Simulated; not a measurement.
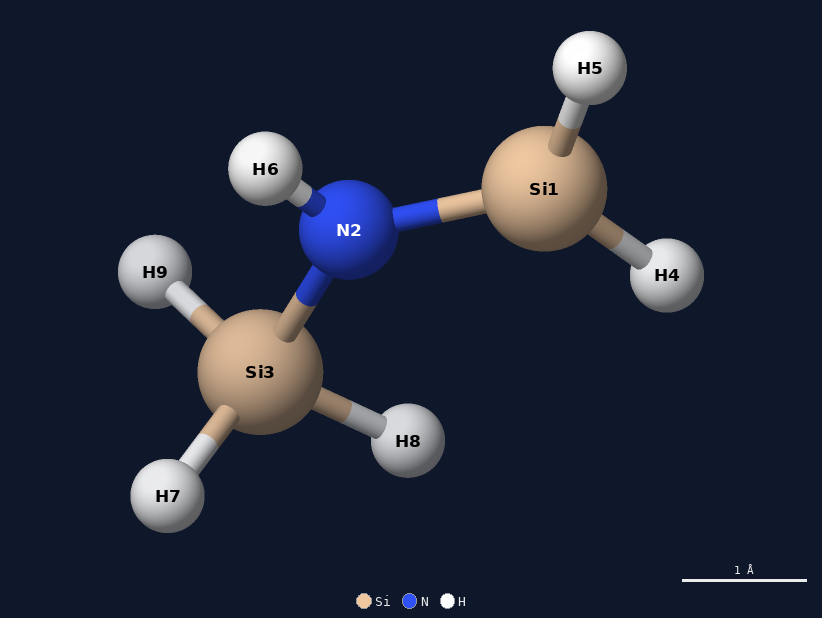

Orthographic view with a scale bar. The species has charge +1 and is a spin singlet. The computed structure is the end point of a PBE0-D4/def2-TZVP optimisation. No frequency run is at hand to confirm it as a minimum.

Reconstruct the coordinates (Å) as seen: x to the right, y up, z towards the viewer, origin at the mean of the atomic positions.

```xyz
9
H6NSi2
Si   1.34   0.73   0.71
N   -0.24   0.40   0.45
Si  -0.95  -0.75  -0.76
H    2.33   0.03  -0.11
H    1.71   1.71   1.75
H   -0.91   0.89   1.03
H   -1.71  -1.75   0.02
H    0.24  -1.31  -1.43
H   -1.81   0.06  -1.65
```

Timing: the PBE0-D4/def2-TZVP relaxation behind this (9 atoms in its input) needed 23 s (wall time) on 2 threads of Intel Xeon at 2.6 GHz. The host was shared, and the program was a development build.
